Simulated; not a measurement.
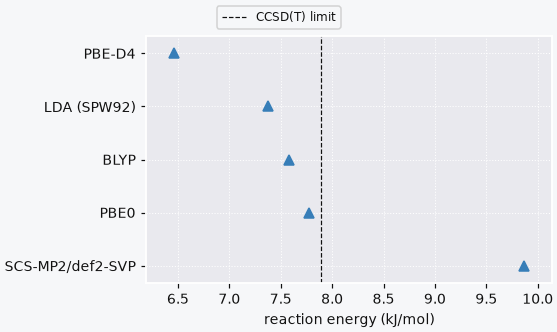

Electronic reaction energy of CH₃ClO₂Si (O[Si]1(Cl)CO1) + SiH₃S₂F (F[SiH](S)S) → CH₂ClFOSi (F[Si]1(Cl)CO1) + SiH₄S₂O (O[SiH](S)S) (SMILES in brackets) at several levels (functionals in def2-TZVPP unless a basis is named), isolated molecules at PBE0-D4 triple-zeta geometries, minima by their frequencies, no zero-point or thermal terms. The line is frozen-core CCSD(T) at the basis limit (MP2 extrapolated from triple and quadruple zeta, plus CCSD(T) less MP2 in a smaller set). No dispersion term is added to BLYP and PBE0. The distance of SCS-MP2/def2-SVP to the limit includes basis error.

### What range do the values span, the line included?

From 6.5 kJ/mol (PBE-D4) to 9.9 kJ/mol (SCS-MP2/def2-SVP).

### Give the values.

```csv
level,kJ/mol,less CCSD(T) limit
PBE-D4,6.5,−1.4
LDA (SPW92),7.4,−0.5
BLYP,7.6,−0.3
PBE0,7.8,−0.1
SCS-MP2/def2-SVP,9.9,2.0
CCSD(T) limit,7.9,0.0
```
